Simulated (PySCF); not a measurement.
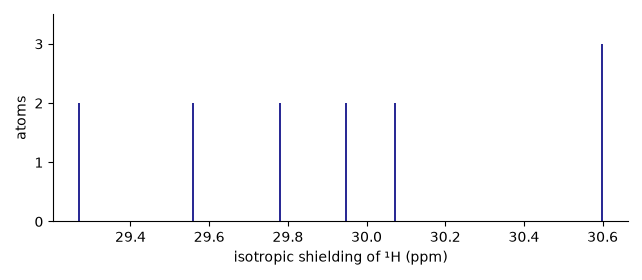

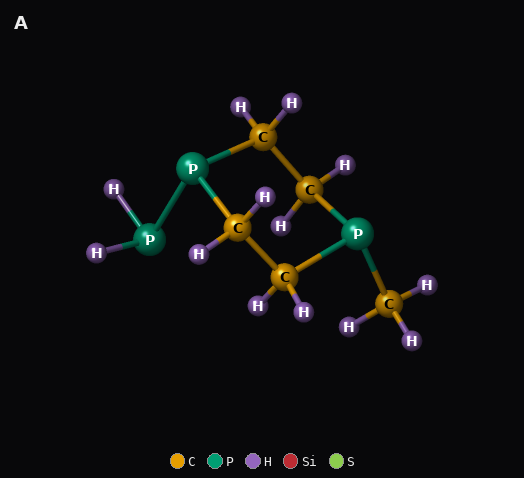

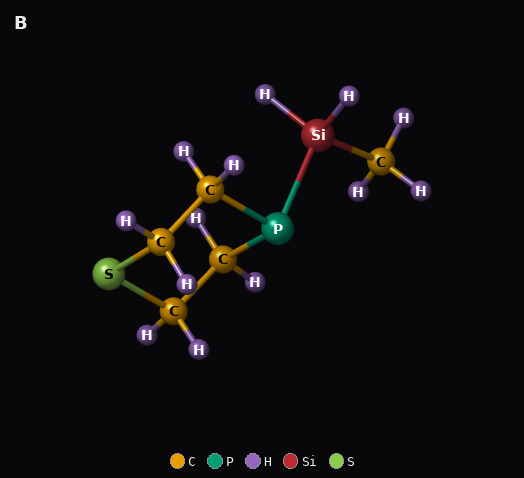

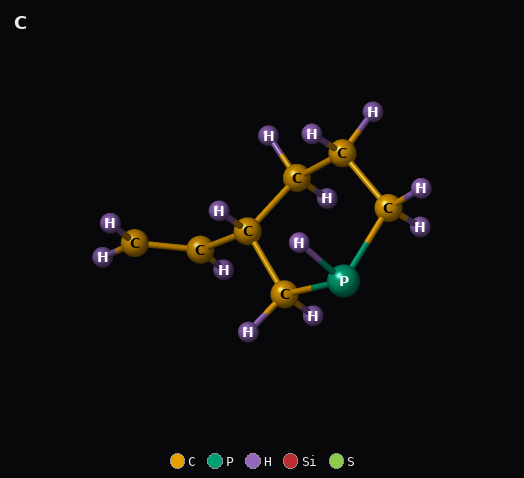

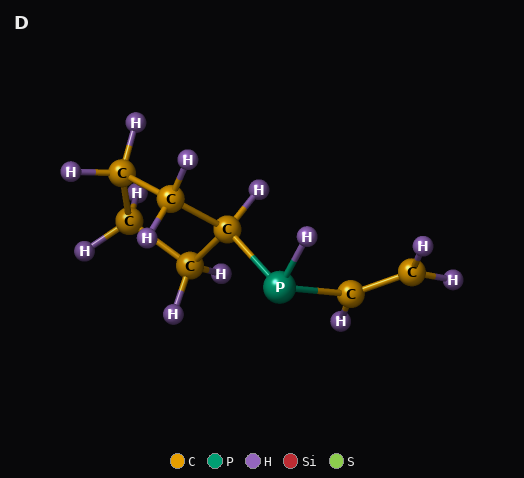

The sticks are computed shieldings of one of the molecules, for one fixed geometry (GFN2-xTB) with near-equal lines merged to their mean. Low shielding means a high chemical shift. Method: GIAO PBE0/pcSseg-1 NMR shielding, non-relativistic, gas phase (PySCF 2.14.0).

**Which molecule gives this pattern?**

A, `CP1CCP(P)CC1`. Its 13 H atoms give lines at 29.27 (2 atoms), 29.56 (2 atoms), 29.78 (2 atoms), 29.95 (2 atoms), 30.07 (2 atoms), 30.60 (3 atoms) ppm.

The geometry is semi-empirical. Around P, Si such bond lengths and angles can be off by a tenth of an ångström or more and by several degrees, and values that hang on the shape move with them.

Time and hardware: 4 timed runs behind this (PBE0/pcSseg-1 NMR shielding; inputs of 21 atoms) needed 1.7 to 2.3 min of wall time each, on one thread (processor not recorded).
